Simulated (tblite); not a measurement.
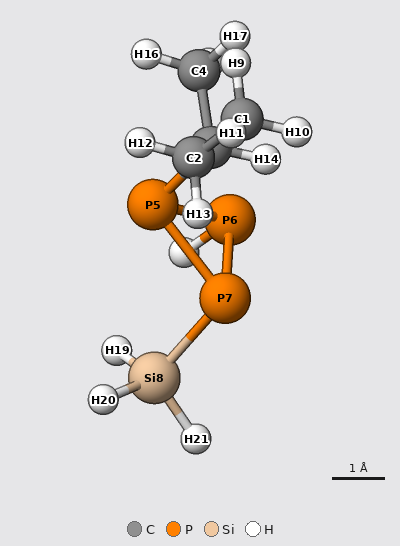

**Figure 1.** The starting structure (ball-and-stick view, seen at an oblique angle; atoms are numbered from 1 in the order of the input).

Geometry relaxation, with input and output: C4H13P3Si (part 1 of 4)

System: C4H13P3Si, SMILES CC[C@H](C)p1[pH]p1[SiH3].
Method: GFN2-xTB geometry optimisation, gas phase (tblite 0.8.0).

### Input file
```
{"job": {"kind": "relax", "xc": "GFN2-xTB", "basis": "xTB"}, "charge": 0, "multiplicity": 1}
C     -2.891100     0.304800     0.905300
C     -1.712800    -0.388000     0.255700
C     -0.647200     0.583600    -0.298100
C     -1.225600     1.409400    -1.480300
P      0.826900    -0.399600    -0.906800
P      2.377600     1.226500    -0.484500
P      1.953800    -0.383800     1.070300
Si     3.553200    -1.858000     0.613300
H     -3.488900     0.847500     0.167100
H     -2.577700     1.011600     1.681600
H     -3.560000    -0.431500     1.377000
H     -2.077200    -1.066900    -0.520900
H     -1.255300    -1.031500     1.040100
H     -0.368800     1.288400     0.488800
H     -0.469500     2.065100    -1.913400
H     -1.613800     0.754600    -2.254600
H     -2.042900     2.050800    -1.136300
H      3.473900     0.620500    -1.152000
H      4.154000    -1.598100    -0.716100
H      2.978300    -3.230500     0.636200
H      4.604300    -1.757700     1.647900
```

The first line tells a small driver script what to run in tblite; the rest is the geometry in Å.

Run on 1 CPU thread, shared host.

Launch command:
```bash
OMP_NUM_THREADS=1 python <driver script> task.json out
```

### What the program printed
```
step      E/eV     max force
  0    -666.64810    2.065
  1    -666.80369    1.255
  2    -666.86995    0.320
  3    -666.87594    0.293
  4    -666.88495    0.227
  5    -666.89638    0.276
  6    -666.90394    0.213
  7    -666.90800    0.149
  8    -666.91042    0.104
  9    -666.91290    0.130
 10    -666.91520    0.131
 11    -666.91705    0.106
 12    -666.91861    0.072
 13    -666.92004    0.089
 14    -666.92111    0.079
 15    -666.92171    0.064
 16    -666.92209    0.045
 17    -666.92245    0.055
 18    -666.92284    0.066
 19    -666.92322    0.058
 20    -666.92356    0.057
 21    -666.92390    0.052
 22    -666.92424    0.049
 23    -666.92452    0.051
 24    -666.92472    0.045
 25    -666.92491    0.037
 26    -666.92511    0.040
 27    -666.92533    0.040
 28    -666.92555    0.047
 29    -666.92577    0.042
 30    -666.92601    0.044
 31    -666.92623    0.042
 32    -666.92640    0.026
 33    -666.92654    0.032
 34    -666.92673    0.050
 35    -666.92705    0.079
 36    -666.92751    0.092
 37    -666.92798    0.068
 38    -666.92830    0.035
 39    -666.92854    0.037
 40    -666.92882    0.064
 41    -666.92920    0.076
 42    -666.92958    0.057
 43    -666.92987    0.046
 44    -666.93009    0.055
 45    -666.93030    0.060
 46    -666.93053    0.053
 47    -666.93077    0.047
 48    -666.93099    0.042
 49    -666.93119    0.043
 50    -666.93135    0.034
 51    -666.93145    0.019
 52    -666.93152    0.021
 53    -666.93160    0.027
 54    -666.93168    0.027
 55    -666.93175    0.019
 56    -666.93181    0.020
 57    -666.93188    0.032
 58    -666.93196    0.040
 59    -666.93204    0.033
 60    -666.93212    0.018
 61    -666.93218    0.019
 62    -666.93226    0.032
 63    -666.93239    0.044
 64    -666.93256    0.041
 65    -666.93272    0.026
 66    -666.93284    0.026
 67    -666.93297    0.041
 68    -666.93317    0.054
 69    -666.93345    0.051
 70    -666.93374    0.034
 71    -666.93397    0.028
 72    -666.93413    0.029
 73    -666.93429    0.033
 74    -666.93443    0.026
 75    -666.93455    0.024
 76    -666.93465    0.025
 77    -666.93475    0.029
 78    -666.93487    0.032
 79    -666.93498    0.035
 80    -666.93509    0.029
 81    -666.93520    0.022
 82    -666.93527    0.025
 83    -666.93537    0.023
 84    -666.93546    0.022
 85    -666.93557    0.024
 86    -666.93574    0.037
 87    -666.93600    0.055
 88    -666.93632    0.060
 89    -666.93667    0.046
 90    -666.93701    0.046
 91    -666.93731    0.042
 92    -666.93756    0.043
 93    -666.93775    0.042
 94    -666.93773    0.046
 95    -666.93797    0.028
 96    -666.93806    0.023
 97    -666.93828    0.024
 98    -666.93837    0.030
 99    -666.93853    0.034
100    -666.93869    0.030
101    -666.93885    0.025
102    -666.93895    0.023
103    -666.93906    0.023
104    -666.93919    0.028
105    -666.93932    0.028
106    -666.93943    0.021
107    -666.93951    0.021
108    -666.93960    0.027
109    -666.93972    0.030
110    -666.93987    0.032
111    -666.94002    0.027
112    -666.94014    0.023
113    -666.94024    0.023
114    -666.94034    0.026
115    -666.94044    0.024
116    -666.94052    0.018
117    -666.94057    0.017
118    -666.94063    0.017
119    -666.94068    0.019
120    -666.94074    0.015
121    -666.94078    0.016
122    -666.94083    0.016
123    -666.94088    0.021
124    -666.94093    0.016
125    -666.94098    0.017
126    -666.94105    0.020
127    -666.94113    0.031
128    -666.94125    0.035
129    -666.94139    0.028
130    -666.94150    0.027
131    -666.94161    0.028
132    -666.94170    0.022
133    -666.94182    0.014
134    -666.94186    0.018
135    -666.94193    0.016
136    -666.94199    0.018
137    -666.94205    0.016
138    -666.94209    0.014
139    -666.94212    0.013
140    -666.94215    0.015
141    -666.94218    0.013
142    -666.94221    0.011
143    -666.94224    0.016
144    -666.94230    0.020
145    -666.94237    0.018
146    -666.94243    0.012
147    -666.94247    0.011
148    -666.94249    0.011
149    -666.94251    0.010
```

### Trajectory as extended XYZ (Å, eV, eV/Å), 39 of the 150 frames kept, from step=0 to step=149
```
21
Properties=species:S:1:pos:R:3:forces:R:3 step=0 energy=-666.64810
C    -2.8911    0.3048    0.9053   -0.6690   0.2410   0.1740
C    -1.7128   -0.3880    0.2557    0.4940  -0.4040   0.5360
C    -0.6472    0.5836   -0.2981   -0.9800   0.1100  -0.6580
C    -1.2256    1.4094   -1.4803    0.0340  -0.0020   0.4470
P     0.8269   -0.3996   -0.9068    1.3800   0.9410   1.2150
P     2.3776    1.2265   -0.4845   -0.8200  -1.3860   0.3050
P     1.9538   -0.3838    1.0703   -0.4910   0.8350  -1.3860
Si    3.5532   -1.8580    0.6133    0.4030  -0.6980  -0.1400
H    -3.4889    0.8475    0.1671    0.1220  -0.0450   0.1340
H    -2.5777    1.0116    1.6816    0.0260  -0.1700  -0.2080
H    -3.5600   -0.4315    1.3770    0.2870   0.2010  -0.1580
H    -2.0772   -1.0669   -0.5209    0.1230   0.1400  -0.1260
H    -1.2553   -1.0315    1.0401    0.0600   0.2960  -0.4050
H    -0.3688    1.2884    0.4888    0.2490  -0.0730   0.1110
H    -0.4695    2.0651   -1.9134    0.0860  -0.1410   0.0420
H    -1.6138    0.7546   -2.2546    0.0520  -0.0800  -0.0580
H    -2.0429    2.0508   -1.1363    0.1440  -0.1660   0.0160
H     3.4739    0.6205   -1.1520   -0.3320   0.0450   0.1280
H     4.1540   -1.5981   -0.7161   -0.0600  -0.1160   0.1950
H     2.9783   -3.2305    0.6362    0.1090   0.3940  -0.0150
H     4.6043   -1.7577    1.6479   -0.2180   0.0750  -0.1510
21
Properties=species:S:1:pos:R:3:forces:R:3 step=4 energy=-666.88495
C    -2.9018    0.3083    0.9063   -0.0840   0.0230   0.0550
C    -1.7104   -0.3909    0.2648    0.1250  -0.0740   0.0480
C    -0.6732    0.5880   -0.3062   -0.0550   0.0070  -0.1160
C    -1.2285    1.4074   -1.4752    0.0000  -0.0580   0.0960
P     0.8695   -0.3657   -0.8693    0.0510   0.0800   0.0880
P     2.3462    1.1910   -0.4726   -0.1510   0.0460   0.0920
P     1.9483   -0.3594    1.0294    0.0420   0.0470  -0.0660
Si    3.5647   -1.8805    0.6056   -0.0070  -0.0450  -0.0380
H    -3.4872    0.8503    0.1680    0.0090   0.0110   0.0030
H    -2.5749    1.0076    1.6746    0.0170  -0.0190  -0.0460
H    -3.5538   -0.4285    1.3746    0.0350   0.0310  -0.0240
H    -2.0666   -1.0573   -0.5260    0.0580   0.0380  -0.0530
H    -1.2365   -1.0219    1.0288    0.0980   0.0960  -0.0990
H    -0.3599    1.2779    0.4879    0.0480   0.0000   0.0580
H    -0.4624    2.0515   -1.9059    0.0800  -0.0640   0.0400
H    -1.6087    0.7519   -2.2559    0.0210  -0.0310  -0.0220
H    -2.0408    2.0455   -1.1324    0.0020  -0.0220   0.0040
H     3.4433    0.6179   -1.1438   -0.2180  -0.0600   0.0150
H     4.1549   -1.6082   -0.7101    0.0510  -0.0880  -0.0310
H     2.9779   -3.2186    0.6354   -0.0500   0.0030  -0.0060
H     4.5910   -1.7494    1.6423   -0.0720   0.0780   0.0020
21
Properties=species:S:1:pos:R:3:forces:R:3 step=8 energy=-666.91042
C    -2.9018    0.3075    0.9048    0.0910  -0.0280  -0.0220
C    -1.7025   -0.3895    0.2641   -0.0160   0.0210  -0.0380
C    -0.6760    0.5892   -0.3064    0.0640   0.0100   0.0810
C    -1.2291    1.4002   -1.4710    0.0590   0.0190  -0.0340
P     0.8723   -0.3511   -0.8592   -0.0290  -0.0410  -0.0100
P     2.3152    1.2172   -0.4531    0.0030   0.0280   0.0120
P     1.9649   -0.3538    1.0290   -0.0960  -0.0090   0.0390
Si    3.5631   -1.8895    0.5927   -0.0200   0.0320  -0.0180
H    -3.4854    0.8543    0.1671    0.0330  -0.0490   0.0100
H    -2.5685    1.0072    1.6676    0.0060   0.0090   0.0200
H    -3.5514   -0.4277    1.3739    0.0050  -0.0030  -0.0060
H    -2.0477   -1.0464   -0.5385    0.0040  -0.0500   0.0150
H    -1.1977   -1.0053    1.0136   -0.0410  -0.0550   0.0540
H    -0.3508    1.2697    0.4938   -0.0340   0.0560   0.0120
H    -0.4437    2.0278   -1.8902    0.0000   0.0540  -0.0270
H    -1.6008    0.7449   -2.2587    0.0120   0.0030   0.0450
H    -2.0410    2.0399   -1.1298    0.0380  -0.0050  -0.0540
H     3.3726    0.6032   -1.1372   -0.0540   0.0510  -0.0460
H     4.1699   -1.6358   -0.7183    0.0360  -0.0680  -0.0460
H     2.9612   -3.2195    0.6338   -0.0430  -0.0020  -0.0020
H     4.5683   -1.7255    1.6424   -0.0190   0.0280   0.0160
21
Properties=species:S:1:pos:R:3:forces:R:3 step=12 energy=-666.91861
C    -2.8899    0.3033    0.9044   -0.0620   0.0110   0.0210
C    -1.6951   -0.3919    0.2624    0.0170  -0.0210   0.0580
C    -0.6678    0.5931   -0.2982   -0.0520   0.0070  -0.0350
C    -1.2156    1.4007   -1.4711   -0.0140   0.0100   0.0140
P     0.8694   -0.3514   -0.8551   -0.0030   0.0450   0.0010
P     2.3011    1.2268   -0.4428   -0.0330  -0.0450  -0.0010
P     1.9492   -0.3546    1.0341    0.0450  -0.0490  -0.0100
Si    3.5568   -1.8857    0.5847   -0.0210   0.0090  -0.0010
H    -3.4763    0.8448    0.1675    0.0140   0.0180  -0.0420
H    -2.5638    1.0069    1.6682    0.0290  -0.0250  -0.0110
H    -3.5459   -0.4276    1.3716    0.0310  -0.0350   0.0190
H    -2.0398   -1.0536   -0.5388    0.0350   0.0220   0.0250
H    -1.1983   -1.0109    1.0174   -0.0050  -0.0210  -0.0030
H    -0.3550    1.2815    0.5011   -0.0100  -0.0130   0.0000
H    -0.4358    2.0338   -1.8932    0.0190  -0.0070  -0.0160
H    -1.5935    0.7413   -2.2507    0.0620  -0.0290  -0.0170
H    -2.0317    2.0385   -1.1413    0.0030   0.0420   0.0130
H     3.3402    0.6116   -1.1474    0.0280   0.0500  -0.0280
H     4.1817   -1.6620   -0.7295   -0.0310  -0.0430   0.0480
H     2.9465   -3.2166    0.6327   -0.0040   0.0640   0.0000
H     4.5546   -1.7112    1.6445   -0.0480   0.0080  -0.0370
21
Properties=species:S:1:pos:R:3:forces:R:3 step=16 energy=-666.92209
C    -2.8899    0.3012    0.9054    0.0190  -0.0180  -0.0050
C    -1.6920   -0.3934    0.2679   -0.0090   0.0070  -0.0140
C    -0.6701    0.5959   -0.2954    0.0060   0.0000   0.0220
C    -1.2117    1.4029   -1.4711   -0.0070  -0.0050  -0.0020
P     0.8656   -0.3469   -0.8542   -0.0190  -0.0190  -0.0120
P     2.2913    1.2268   -0.4375    0.0280   0.0200   0.0000
P     1.9475   -0.3612    1.0348   -0.0160   0.0230  -0.0210
Si    3.5507   -1.8828    0.5806   -0.0030  -0.0110   0.0030
H    -3.4697    0.8426    0.1620    0.0010  -0.0110   0.0170
H    -2.5576    1.0034    1.6673   -0.0110  -0.0020   0.0010
H    -3.5399   -0.4335    1.3742   -0.0120  -0.0010   0.0070
H    -2.0307   -1.0540   -0.5352   -0.0030  -0.0070  -0.0050
H    -1.1975   -1.0167    1.0205    0.0190   0.0200   0.0100
H    -0.3588    1.2844    0.5040    0.0010  -0.0040   0.0080
H    -0.4295    2.0337   -1.8957    0.0040  -0.0290   0.0240
H    -1.5797    0.7361   -2.2496    0.0140   0.0090  -0.0140
H    -2.0269    2.0448   -1.1454   -0.0020   0.0110  -0.0170
H     3.3291    0.6248   -1.1569    0.0250   0.0370  -0.0050
H     4.1827   -1.6816   -0.7288   -0.0080  -0.0050  -0.0210
H     2.9370   -3.2070    0.6325   -0.0360  -0.0220   0.0100
H     4.5412   -1.7024    1.6408    0.0090   0.0090   0.0140
21
Properties=species:S:1:pos:R:3:forces:R:3 step=20 energy=-666.92356
C    -2.8886    0.2966    0.9067   -0.0120   0.0060   0.0120
C    -1.6906   -0.3948    0.2692    0.0070  -0.0110   0.0080
C    -0.6717    0.5970   -0.2921    0.0000  -0.0040  -0.0150
C    -1.2115    1.4022   -1.4700    0.0210   0.0030  -0.0050
P     0.8614   -0.3465   -0.8565    0.0390   0.0400  -0.0130
P     2.2917    1.2304   -0.4364   -0.0210   0.0060  -0.0380
P     1.9443   -0.3592    1.0289    0.0200  -0.0120   0.0160
Si    3.5466   -1.8851    0.5796   -0.0060  -0.0110  -0.0020
H    -3.4670    0.8388    0.1633   -0.0180  -0.0110   0.0040
H    -2.5573    1.0003    1.6673   -0.0040   0.0000   0.0140
H    -3.5393   -0.4367    1.3772   -0.0030  -0.0020  -0.0050
H    -2.0268   -1.0559   -0.5346    0.0000  -0.0120   0.0060
H    -1.1926   -1.0137    1.0235    0.0080   0.0000  -0.0010
H    -0.3601    1.2845    0.5081   -0.0010  -0.0030  -0.0010
H    -0.4238    2.0267   -1.8906    0.0300   0.0230   0.0070
H    -1.5698    0.7355   -2.2530   -0.0250   0.0020   0.0100
H    -2.0253    2.0503   -1.1522   -0.0020  -0.0240  -0.0180
H     3.3331    0.6416   -1.1629    0.0080   0.0110   0.0120
H     4.1793   -1.6924   -0.7325   -0.0200  -0.0060   0.0080
H     2.9231   -3.2066    0.6356   -0.0110   0.0070   0.0140
H     4.5362   -1.6962    1.6417   -0.0120  -0.0060  -0.0130
21
Properties=species:S:1:pos:R:3:forces:R:3 step=24 energy=-666.92472
C    -2.8886    0.2933    0.9094    0.0030  -0.0040  -0.0050
C    -1.6888   -0.3968    0.2710    0.0050   0.0100  -0.0010
C    -0.6719    0.5971   -0.2917    0.0090  -0.0020  -0.0080
C    -1.2071    1.4025   -1.4710    0.0020   0.0020  -0.0060
P     0.8651   -0.3397   -0.8614   -0.0080  -0.0200   0.0040
P     2.2890    1.2370   -0.4420    0.0110   0.0250   0.0260
P     1.9459   -0.3576    1.0255    0.0090   0.0360  -0.0250
Si    3.5415   -1.8893    0.5786   -0.0140   0.0070  -0.0010
H    -3.4691    0.8332    0.1658   -0.0050   0.0000   0.0020
H    -2.5585    0.9976    1.6704   -0.0070  -0.0070   0.0000
H    -3.5398   -0.4401    1.3790    0.0100  -0.0110   0.0010
H    -2.0236   -1.0602   -0.5320    0.0020  -0.0040   0.0210
H    -1.1865   -1.0114    1.0259   -0.0040  -0.0090  -0.0030
H    -0.3615    1.2835    0.5103    0.0000  -0.0030  -0.0140
H    -0.4133    2.0255   -1.8845   -0.0120   0.0110  -0.0100
H    -1.5664    0.7360   -2.2539    0.0120   0.0010  -0.0040
H    -2.0242    2.0499   -1.1614    0.0070  -0.0010   0.0120
H     3.3387    0.6579   -1.1650   -0.0050  -0.0080   0.0090
H     4.1716   -1.7028   -0.7347   -0.0120  -0.0080  -0.0030
H     2.9085   -3.2057    0.6420   -0.0030   0.0010   0.0150
H     4.5300   -1.6930    1.6398   -0.0010  -0.0180  -0.0090
21
Properties=species:S:1:pos:R:3:forces:R:3 step=27 energy=-666.92533
C    -2.8886    0.2913    0.9103    0.0150  -0.0080  -0.0060
C    -1.6867   -0.3967    0.2722   -0.0170   0.0000  -0.0090
C    -0.6707    0.5966   -0.2937    0.0020  -0.0030   0.0220
C    -1.2040    1.4031   -1.4726   -0.0100  -0.0020  -0.0060
P     0.8672   -0.3381   -0.8632    0.0030   0.0100  -0.0050
P     2.2887    1.2445   -0.4417    0.0250  -0.0040  -0.0290
P     1.9489   -0.3508    1.0206   -0.0060   0.0080   0.0390
Si    3.5363   -1.8904    0.5778   -0.0040   0.0090  -0.0030
H    -3.4714    0.8302    0.1675    0.0080  -0.0030   0.0030
H    -2.5604    0.9949    1.6725   -0.0040   0.0020   0.0000
H    -3.5381   -0.4438    1.3798    0.0110  -0.0140  -0.0020
H    -2.0217   -1.0634   -0.5271   -0.0050  -0.0060  -0.0100
H    -1.1841   -1.0116    1.0265    0.0050   0.0070   0.0100
H    -0.3619    1.2827    0.5089    0.0130   0.0070  -0.0080
H    -0.4096    2.0276   -1.8833   -0.0230  -0.0020  -0.0120
H    -1.5631    0.7364   -2.2552    0.0200   0.0020  -0.0200
H    -2.0224    2.0490   -1.1640    0.0010   0.0090   0.0190
H     3.3407    0.6647   -1.1639   -0.0230   0.0110   0.0200
H     4.1649   -1.7095   -0.7362   -0.0080  -0.0080  -0.0150
H     2.9006   -3.2047    0.6483   -0.0110  -0.0020   0.0130
H     4.5265   -1.6949    1.6367    0.0090  -0.0150   0.0000
```

Timing: the GFN2-xTB geometry optimisation behind this (21 atoms in its input) needed 1.4 s (wall time) on one thread of Arm Neoverse V2, with a peak memory of 0.18 GiB. The machine was shared with other jobs.
